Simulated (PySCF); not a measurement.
PH3 (SMILES P)

The calculation's input:

```
{"job": {"xc": "KT2", "basis": {"default": "pcJ-1"}, "rel": "so", "kind": "hnmr"}, "charge": 0, "multiplicity": 1}
P      0.025625    -0.040972     0.476315
H     -0.599026     1.021135    -0.247237
H      1.199332    -0.004223    -0.337419
H     -0.589586    -1.049474    -0.327167
```

Run with:

```sh
OMP_NUM_THREADS=1 python heavy_run.py task.json out
```

Geometry: PBE0-D3(BJ)/def2-SVP.

Computed with PySCF, KT2/pcJ-1, SCF density, gas phase, X2C.

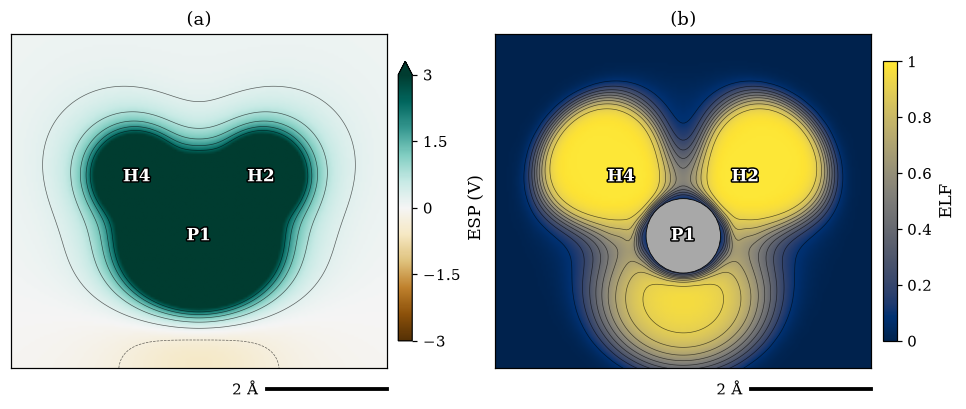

Figure 1. (a) molecular electrostatic potential; (b) electron localisation function on the plane of atoms H2, P1 and H4. Grey discs cover the atomic cores in the ELF map.

Read the bonding off the picture.

Answer. Atoms in the plane: P and H. P–H (1.43 Å): the ELF climbs to about 1 towards the hydrogen, as it does in any bond to H. The ELF also peaks beside P1, away from the bonds: lone-pair regions. Outside the dense part of the molecule the potential is most negative (−0.5 V) near P1.

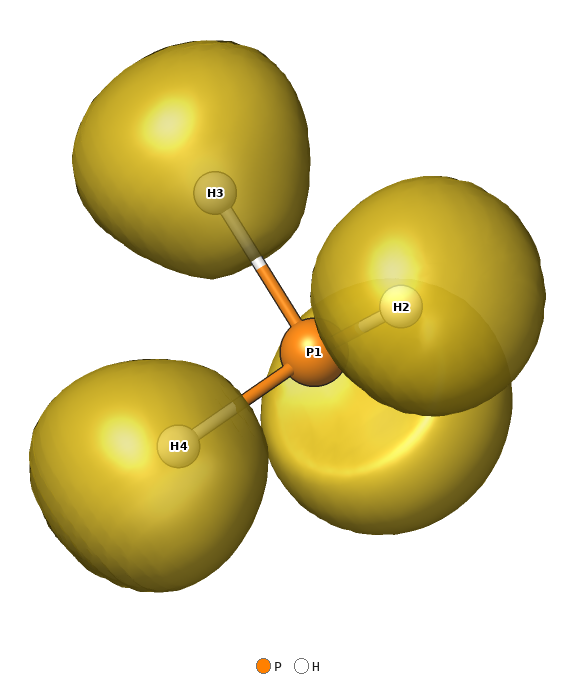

Figure 2. Isosurface of the electron localisation function at 0.9 (yellow), seen at a tilt. Only the valence region is drawn (cores and ρ < 0.01 e/Å³ removed).

What do the ELF domains correspond to?

Answer. The ELF exceeds this value in three regions around hydrogen nuclei and one lobe on P, pointing away from the bonds (lone pairs).

Run time: the KT2/pcJ-1 NMR shielding run behind this (4 atoms in its input) took 2.7 s on one thread of Arm Neoverse V1, with a peak memory of 0.35 GiB. The host was shared, so the time is rough.
